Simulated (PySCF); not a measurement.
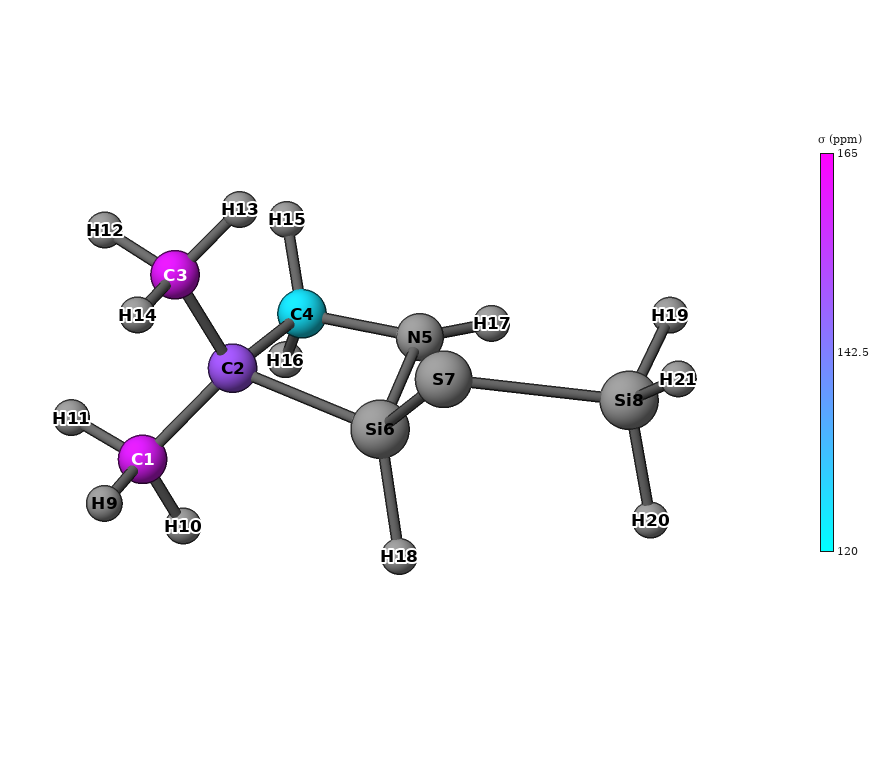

Atoms are coloured by their isotropic NMR shieldings (C only, the others grey). The computed structure is the end point of a GFN2-xTB optimisation. No frequency run is at hand to confirm it as a minimum. Level of theory: GIAO PBE0/pcSseg-1 NMR shielding, non-relativistic, gas phase (PySCF 2.14.0).

### Which C atom is the most shielded (lowest chemical shift)?

C3 (160.3 ppm).

### Which C atom is the least shielded (highest chemical shift)?

C4 (124.6 ppm).

### How wide is the range of C shifts?

35.7 ppm.

Give the isotropic NMR shieldings of the C atoms atom by atom.

| atom | σ (ppm) |
| --- | --- |
| C1 | 159.7 |
| C2 | 149.3 |
| C3 | 160.3 |
| C4 | 124.6 |

The geometry is semi-empirical. Around Si such bond lengths and angles can be off by a tenth of an ångström or more and by several degrees, and values that hang on the shape move with them.

Run time: the PBE0/pcSseg-1 NMR shielding run behind this (21 atoms in its input) took 78 s of wall time on one thread of Arm Neoverse N1, with a peak memory of 1.1 GiB. The host was shared, so the time is rough.
